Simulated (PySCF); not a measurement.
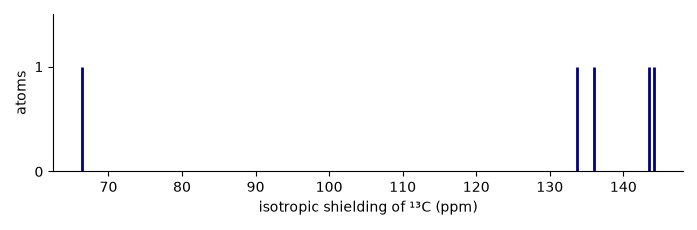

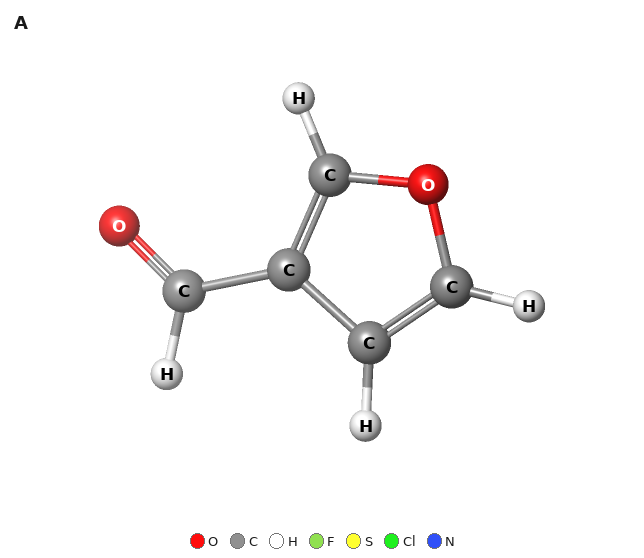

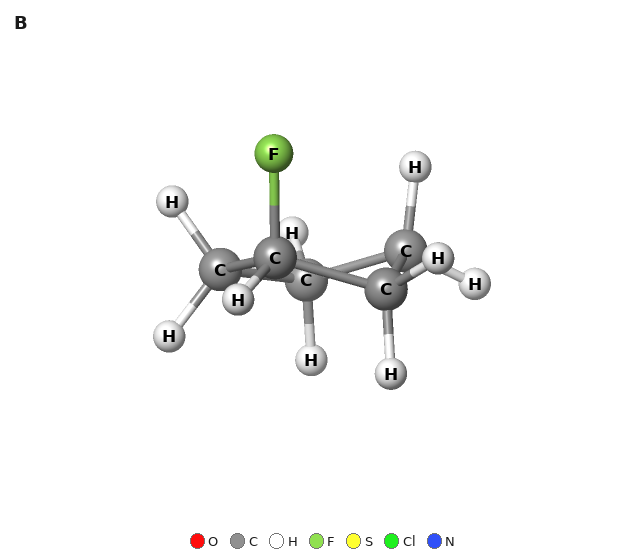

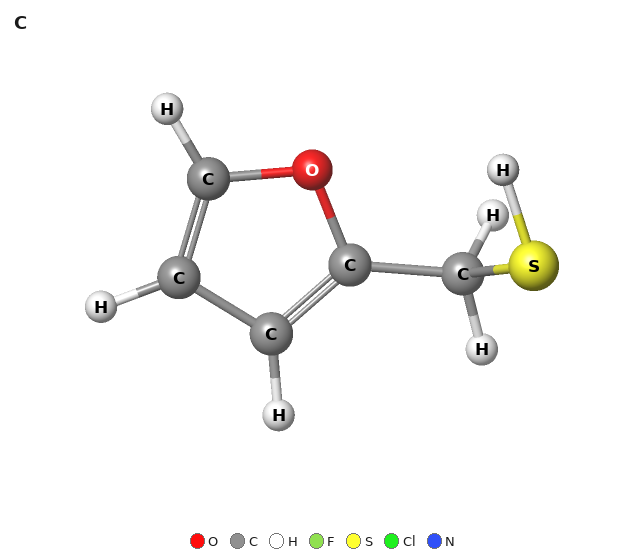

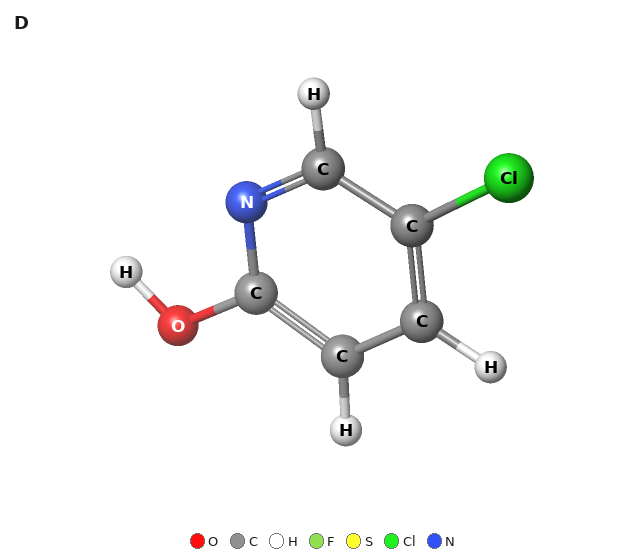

The sticks are computed shieldings of one of the molecules, for one fixed geometry (PBE0-D3(BJ)/def2-TZVP) without averaging over rotations. Low shielding means a high chemical shift. Method: GIAO WP04/pcSseg-2 NMR shielding, non-relativistic, IEF-PCM chloroform (PySCF 2.14.0).

> Match the spectrum to a structure.

B, `FC1CCCC1`. Its 5 C atoms give lines at 66.4, 133.6, 136.1, 143.5, 144.2 ppm.

Timing: 4 timed runs behind this (WP04/pcSseg-2 NMR shielding; inputs of 11 to 15 atoms) took 42 to 63 s of wall time each, on one thread of Arm Neoverse V1 or Arm Neoverse V2. The hosts were shared, so the times are rough.
